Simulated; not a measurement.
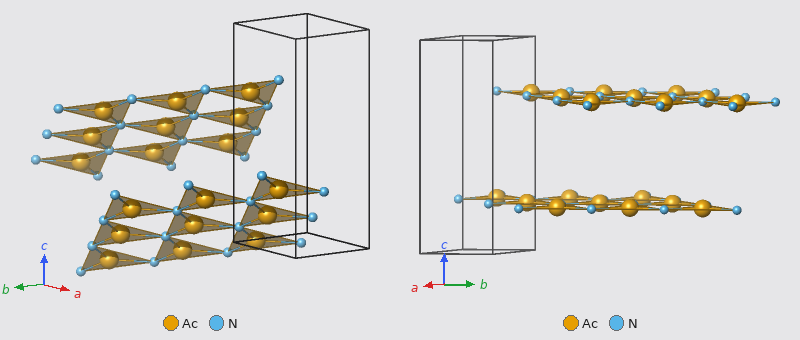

Polyhedra are drawn about Ac (bonds: Ac–N below 2.7 Å); other atoms are plain spheres. Two views of the same piece.

System AcN (space group P6_3/mmc, No. 194); source of the atomic positions: the geometry relaxed at fixed volume with the program, DFT PBEsol, scalar-relativistic, plane waves, PAW; the starting structure was generated, so it need not be a known form of this composition.

Q: What figure surrounds each Ac atom, and what does it share with the other drawn polyhedra?

A: Ac: AcN3 triangle, sharing corners with six neighbours.

Q: What is the connectivity of the polyhedra: isolated, groups, chains, layers or framework?

A: They form layers of corner-sharing triangles parallel to (001).

Q: How far apart are the centres of linked polyhedra?

A: Centre to centre across a shared corner: 4.16 Å.

Run time: the PBEsol fixed-volume relaxation behind this (4 atoms in its input) took 40 s (wall time) on 4 threads of Arm Neoverse N1. The host was shared, and the program was a development build.
